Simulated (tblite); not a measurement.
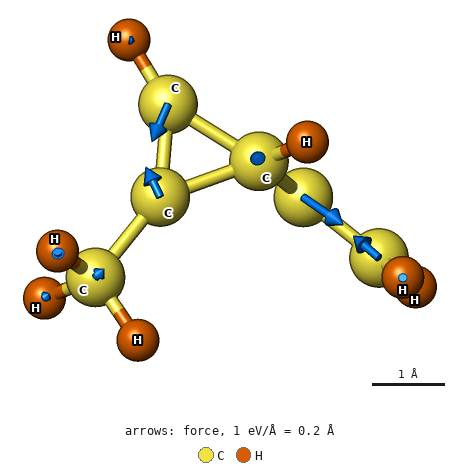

Starting geometry of C6H7 (multiplicity 2) with the computed forces as blue arrows. Style: ball-and-stick. Shown at a tilt.

Theory: tblite, GFN2-xTB geometry optimisation, gas phase. 

Q: Is this structure relaxed? If not, where do the atoms go?

A: It isn't relaxed: the largest force vector, on a C atom, is 4.15 eV/Å. The final displacements have little in common with the starting forces (cosine between the two patterns 0.21). The energy falls by 68.6 kJ/mol in 132 geometry steps. The largest move after the best rigid fit is that of an H atom, 1.15 Å. By element the largest moves are H 1.15 Å, C 0.73 Å. Among the contacts that change: C–C 1.362 → 1.295 Å, C–C 1.481 → 1.422 Å, C–C 1.498 → 1.537 Å, C–C 1.500 → 1.463 Å. Among the angles between lasting bonds that change: C–C–C 116.3° → 146.4°, C–C–H 152.5° → 143.2°, C–C–C 149.4° → 142.0°. Among other motions, torsion angles change about C–C by about 65°, C–C by about 65°. Cost: 0.44 s on 1 thread of Arm Neoverse V2 (shared host).
